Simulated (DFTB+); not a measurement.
## Energy and gradient calculation, with input and output: C3H10GeN (charge +1)

System: C3H10GeN, charge +1, SMILES [NH3+][GeH]1[CH2]C[CH2]1.
Method: GFN2-xTB, R-SCC, dispersion built in (DFTB+ 25.1).

The geometry comes from this level: GFN2-xTB.

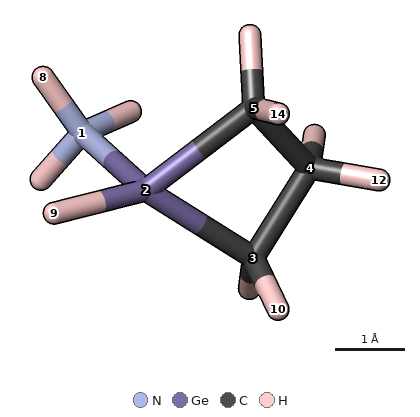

Figure 1. The input geometry (stick view, seen at a tilt; atoms are numbered from 1 in the order of the input). Sticks mark near contacts.

The input (dftb_in.hsd):
```
# GFN2-XTB energy and gradient
Geometry = xyzFormat {
  <<< "geo.xyz"
}
Hamiltonian = xTB {
  Method = "GFN2-xTB"
  Charge = 1
  Filling = Fermi {
    Temperature [K] = 6000
  }
}
Analysis {
  PrintForces = Yes
}
Options {
  WriteResultsTag = Yes
}
ParserOptions {
  ParserVersion = 14
}
```

File geo.xyz:
```
15

N     -0.891280    -1.770640     0.706010
Ge     0.504110    -0.206450     1.020360
C      1.275070     0.099240    -0.804580
C      0.112110     1.076580    -1.092490
C     -0.443200     1.411510     0.311200
H     -0.432910    -2.682780     0.705640
H     -1.363650    -1.658990    -0.191620
H     -1.605860    -1.781970     1.435170
H      0.978490    -0.745050     2.387410
H      2.232280     0.612120    -0.742870
H      1.375020    -0.727780    -1.502430
H      0.445850     1.964430    -1.622890
H     -0.651310     0.596970    -1.703210
H     -0.009570     2.324400     0.713830
H     -1.525150     1.488400     0.380460
```

Launch command:
```bash
dftb+ > output.log
```

Log:
```
|  DFTB+ development version (commit: a23bfb2)

Reading input file 'dftb_in.hsd'
Parser version: 14

--------------------------------------------------------------------------------

Processed input in HSD format written to 'dftb_pin.hsd'

Starting initialization...
--------------------------------------------------------------------------------
WARNING!
-> Dipole printed for a charged system : origin dependent quantity
OpenMP threads:              1
Chosen random seed:          1628593007
Current stacksize:           unlimited
Mode:                        Static calculation
Self consistent charges:     Yes
SCC-tolerance:                 0.100000E-04
Max. scc iterations:                    100
Shell resolved Hubbard:      Yes
Spin polarisation:           No
Nr. of up electrons:            15.000000
Nr. of down electrons:          15.000000
Periodic boundaries:         No
Electronic solver:           Relatively robust
Mixer:                       Broyden mixer
Mixing parameter:                  0.200000
Nr. of chrg. vec. in memory:            100
Max. SCC-cycles:                        100
tblite library version:      0.3.0
-> parametrization:          GFN2-xTB
-> repulsion:                Yes
-> dispersion:               Yes
-> halogen bonding:          No
-> electrostatics:           Yes
   -> isotropic:             Yes
   -> anisotropic:           Yes
   -> third-order:           Yes
Electronic temperature:              0.190009E-01 H      0.517041E+00 eV
Initial charges:             Set automatically (system chrg:   0.100E+01)
Included shells:             N:  s, p
                            Ge:  s, p, d
                             C:  s, p
                             H:  s
Extra options:
                             Mulliken analysis
                             Force calculation
Force type                   original

--------------------------------------------------------------------------------

***  Geometry step: 0

 iSCC Total electronic   Diff electronic      SCC error
    1   -0.15931824E+02    0.00000000E+00    0.83167124E+00
    2   -0.16062529E+02   -0.15931824E+02    0.76832584E+00
    3   -0.16089517E+02   -0.13070441E+00    0.71908600E+00
    4   -0.16090967E+02   -0.26988480E-01    0.34588869E+00
    5   -0.16094672E+02   -0.14497020E-02    0.12318731E+00
    6   -0.16092794E+02   -0.37049682E-02    0.37419680E-01
    7   -0.16092958E+02    0.18782823E-02    0.28633917E-01
    8   -0.16093107E+02   -0.16469476E-03    0.44618019E-02
    9   -0.16093162E+02   -0.14822852E-03    0.37829022E-02
   10   -0.16093180E+02   -0.55500239E-04    0.14272186E-02
   11   -0.16093194E+02   -0.18087811E-04    0.23870717E-03
   12   -0.16093193E+02   -0.13872801E-04    0.11075366E-03
   13   -0.16093194E+02    0.97017515E-06    0.61884114E-04
   14   -0.16093194E+02   -0.59795727E-06    0.61091385E-05

Total Energy:                      -15.9058764014 H         -432.8209 eV
Extrapolated to 0K:                -15.9086634070 H         -432.8968 eV
Total Mermin free energy:          -15.9114504127 H         -432.9726 eV
Force related energy:              -15.9114504127 H         -432.9726 eV

--------------------------------------------------------------------------------
--------------------------------------------------------------------------------
SCC                                    +       0.02 ( 79.5%)       0.03 ( 85.0%)
--------------------------------------------------------------------------------
Missing                                +       0.01 ( 20.5%)       0.01 ( 15.0%)
Total                                  =       0.03 (100.0%)       0.04 (100.0%)
--------------------------------------------------------------------------------
```

File detailed.out:
```
Fermi distribution function

Calculation with static geometry

********************************************************************************
 iSCC Total electronic   Diff electronic      SCC error
   14   -0.16093194E+02   -0.59795727E-06    0.61091385E-05
********************************************************************************

 Total charge:     1.00000000

 Atomic gross charges (e)
 Atom           Charge
    1      -0.27906839
    2       0.23429048
    3      -0.10140516
    4      -0.07185219
    5      -0.10143225
    6       0.24334270
    7       0.24348067
    8       0.24330487
    9       0.08819314
   10       0.09293997
   11       0.08407777
   12       0.08450021
   13       0.06262905
   14       0.09289954
   15       0.08409962

Nr. of electrons (up):     30.00000000
Atom populations (up)
 Atom       Population
    1       5.27906839
    2       3.76570952
    3       4.10140516
    4       4.07185219
    5       4.10143225
    6       0.75665730
    7       0.75651933
    8       0.75669513
    9       0.91180686
   10       0.90706003
   11       0.91592223
   12       0.91549979
   13       0.93737095
   14       0.90710046
   15       0.91590038

l-shell populations (up)
 Atom Sh.   l       Population
    1   1   0       1.30215880
    1   2   1       3.97690959
    2   1   0       1.71835073
    2   2   1       1.78425859
    2   3   2       0.26310020
    3   1   0       1.09178501
    3   2   1       3.00962015
    4   1   0       1.05043659
    4   2   1       3.02141560
    5   1   0       1.09182772
    5   2   1       3.00960453
    6   1   0       0.75665730
    7   1   0       0.75651933
    8   1   0       0.75669513
    9   1   0       0.91180686
   10   1   0       0.90706003
   11   1   0       0.91592223
   12   1   0       0.91549979
   13   1   0       0.93737095
   14   1   0       0.90710046
   15   1   0       0.91590038

Orbital populations (up)
 Atom Sh.   l   m       Population  Label
    1   1   0   0       1.30215880  s
    1   2   1  -1       1.36798081  p_y
    1   2   1   0       1.26294158  p_z
    1   2   1   1       1.34598720  p_x
    2   1   0   0       1.71835073  s
    2   2   1  -1       0.53814172  p_y
    2   2   1   0       0.68157982  p_z
    2   2   1   1       0.56453706  p_x
    2   3   2  -2       0.06673340  d_xy
    2   3   2  -1       0.04522487  d_yz
    2   3   2   0       0.04859745  d_z2
    2   3   2   1       0.04722707  d_xz
    2   3   2   2       0.05531741  d_x2-y2
    3   1   0   0       1.09178501  s
    3   2   1  -1       1.02734195  p_y
    3   2   1   0       0.96242856  p_z
    3   2   1   1       1.01984964  p_x
    4   1   0   0       1.05043659  s
    4   2   1  -1       1.03317024  p_y
    4   2   1   0       0.97758728  p_z
    4   2   1   1       1.01065808  p_x
    5   1   0   0       1.09182772  s
    5   2   1  -1       1.00757301  p_y
    5   2   1   0       0.97998633  p_z
    5   2   1   1       1.02204519  p_x
    6   1   0   0       0.75665730  s
    7   1   0   0       0.75651933  s
    8   1   0   0       0.75669513  s
    9   1   0   0       0.91180686  s
   10   1   0   0       0.90706003  s
   11   1   0   0       0.91592223  s
   12   1   0   0       0.91549979  s
   13   1   0   0       0.93737095  s
   14   1   0   0       0.90710046  s
   15   1   0   0       0.91590038  s

Fermi level:                        -0.4665676762 H          -12.6960 eV
Band energy:                       -20.6616660089 H         -562.2325 eV
TS:                                  0.0055740113 H            0.1517 eV
Band free energy (E-TS):           -20.6672400202 H         -562.3842 eV
Extrapolated E(0K):                -20.6644530145 H         -562.3084 eV
Input / Output electrons (q):     30.0000000000     30.0000000000

Energy H0:                         -16.1799327007 H         -440.2784 eV
Energy SCC:                          0.0867383098 H            2.3603 eV
Total Electronic energy:           -16.0931943909 H         -437.9181 eV
Repulsive energy:                    0.1948717324 H            5.3027 eV
Total energy:                      -15.9058764014 H         -432.8209 eV
Extrapolated to 0:                 -15.9086634070 H         -432.8968 eV
Total Mermin free energy:          -15.9114504127 H         -432.9726 eV
Force related energy:              -15.9114504127 H         -432.9726 eV

Non-constrained calculation

SCC converged

Total Forces
    1     -0.000591008469     -0.000364984028     -0.000235589618
    2      0.000987113744      0.000331384577      0.001169207482
    3     -0.000567707473      0.000519609284     -0.000877408430
    4      0.000133367514     -0.000200000134      0.000578843088
    5     -0.000220391039      0.000282725302     -0.001105658703
    6      0.000000249310     -0.000051456911     -0.000016939923
    7     -0.000025907503     -0.000072945659      0.000106004587
    8      0.000029447108     -0.000043765119     -0.000065837443
    9      0.000098342140     -0.000672941151      0.000946225293
   10      0.000213184395      0.000121877488      0.000088470250
   11      0.000012146842     -0.000128287779     -0.000198443965
   12      0.000072914675      0.000299142517     -0.000234420767
   13     -0.000160024957     -0.000110513641     -0.000166610378
   14      0.000137181518      0.000093956736      0.000069207007
   15     -0.000118907804     -0.000003801481     -0.000057048481

Maximal derivative component:        0.116921E-02 au

Warning: dipole moment is not defined absolutely!
Dipole moment:   -0.68816017   -1.67197240    0.90350841 au
Dipole moment:   -1.74912881   -4.24973028    2.29648951 Debye
```

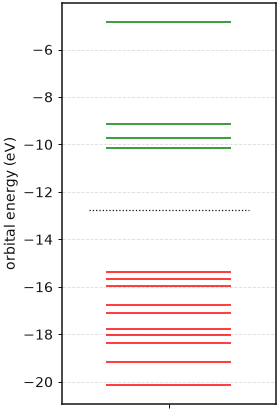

Figure 2. Orbital energies near the frontier; the dotted line parts filled from empty levels, and levels within 0.02 eV of each other stand side by side. Highest filled −15.39 eV, lowest empty −10.14 eV, 5.25 eV apart.

Results in brief:

```json
{"quantity": "outcome", "value": "converged"}
{"quantity": "Mermin free energy", "value": "−15.911450 hartree"}
{"quantity": "basis functions", "value": "35"}
{"quantity": "largest force", "value": "0.081 eV/Å"}
{"quantity": "HOMO", "value": "−15.39 eV"}
{"quantity": "LUMO", "value": "−10.14 eV"}
{"quantity": "hardware", "value": "1 thread of Intel Xeon @ 2.50GHz (Skylake/Cascade Lake), 64 GiB of memory available, shared host"}
{"quantity": "peak memory", "value": "0.071 GiB"}
```

Settings chosen away from the usual ones: electronic_temperature. These settings are looser than, or depart from, a standard set-up, so the numbers are not reference values for this system.

The DFTB+ run behind this (15 atoms in its input) took 0.08 s (wall time) on one thread of Intel Xeon Platinum 8259CL (Skylake/Cascade Lake). The machine was shared with other jobs.
